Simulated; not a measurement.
**TiPd2: one candidate structure**

Aim: relax TiPd2 from this start, Cu2Sb type (P4/nmm, No. 129), and see where it ends.

Computed with an electronic-structure code (DFT PBE, scalar-relativistic, plane waves, PAW, unless a step's input says otherwise).

## 1. The structure to begin with

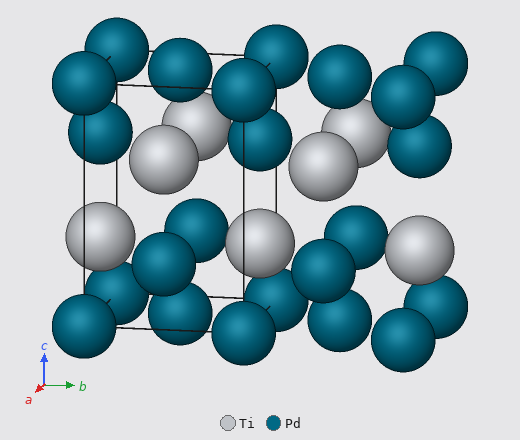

The starting structure, seen slightly off an axis (titanium light grey, palladium blue). 1×2×1 cells are drawn. Atoms on the faces are drawn again on the opposite ones.

Coordinates:

```cif
data_structure
_symmetry_space_group_name_H-M 'P4/nmm:1'
_symmetry_Int_Tables_number 129
_cell_length_a 3.8630
_cell_length_b 3.8630
_cell_length_c 5.8942
_cell_angle_alpha 90.000
_cell_angle_beta 90.000
_cell_angle_gamma 90.000
_cell_volume 87.96
loop_
_atom_site_label
_atom_site_type_symbol
_atom_site_symmetry_multiplicity
_atom_site_Wyckoff_symbol
_atom_site_fract_x
_atom_site_fract_y
_atom_site_fract_z
_atom_site_occupancy
Ti1 Ti 2 c 0.00000 0.50000 0.70000 1
Pd1 Pd 2 a 0.00000 0.00000 0.00000 1
Pd2 Pd 2 c 0.00000 0.50000 0.27000 1
```

## 2. A first look at the start

Contents of input.yaml:

```yaml
crystal:
  lattice:
    - [3.8630372029, 0.0, 0.0]
    - [0.0, 3.8630372029, 0.0]
    - [0.0, 0.0, 5.8942283575]
  atoms:
    - { symbol: Ti, position: [0.0, 0.5, 0.7] }
    - { symbol: Ti, position: [0.5, 0.0, 0.3] }
    - { symbol: Pd, position: [0.0, 0.0, 0.0] }
    - { symbol: Pd, position: [0.5, 0.5, 0.0] }
    - { symbol: Pd, position: [0.0, 0.5, 0.27] }
    - { symbol: Pd, position: [0.5, 0.0, 0.73] }
basis:
  ecutwfc: 420
kpoints:
  mp_grid: { grid: [6, 6, 4] }
hamiltonian:
  xc: pbe
scf:
  occupations: { method: gaussian, width: 0.1 }
  lower_state_search: "off"
output:
  forces: true
  stress: true
  eigenvalues: true
```

Run with:

```bash
> dft run input.yaml --threads 1 --pin off --max-ram 2560MiB --backend cpu --events-out ev --progress --plain --runs-dir out
```

What it wrote, cut to the lines that bear on the results:

```text
[...]
SCF converged after 7 iterations
Free energy (F): -32891.339253 eV
[...]
E sigma→0 (E₀):  -32891.321160 eV
Entropy (-TS):   -0.036185 eV (-6.031 meV/atom)
Fermi energy:    19.610669 eV
[...]
--- Forces (eV/Å), atoms counted from 1 ---
  atom   1  Ti     0.00000000     0.00000000    -1.91545743
  atom   2  Ti     0.00000000     0.00000000     1.91545743
  atom   3  Pd     0.00000000     0.00000000    -0.00000000
  atom   4  Pd     0.00000000     0.00000000    -0.00000000
  atom   5  Pd     0.00000000     0.00000000     4.33673096
  atom   6  Pd     0.00000000     0.00000000    -4.33673096
[...]
--- Stress (GPa, compression-positive) ---
       27.773403       0.000000       0.000000
        0.000000      27.773403       0.000000
        0.000000       0.000000      37.608410
  P = ⅓ Tr σ = 31.0517 GPa (310.517 kbar)
--- Band table (eV; the first three rows and the last of 30) ---
[...]
```

Run time: 3.5 s. Hardware: 1 thread of Intel Xeon 6975P-C (Granite Rapids), shared host; peak memory 0.44 GiB.

The probe gives pressure 31.1 GPa, largest force 4.34 eV/Å, gap on this mesh none (metal). With stress or forces this large, a rough relaxation on a coarse mesh goes ahead of the careful one.

[end of part 1 of 3]
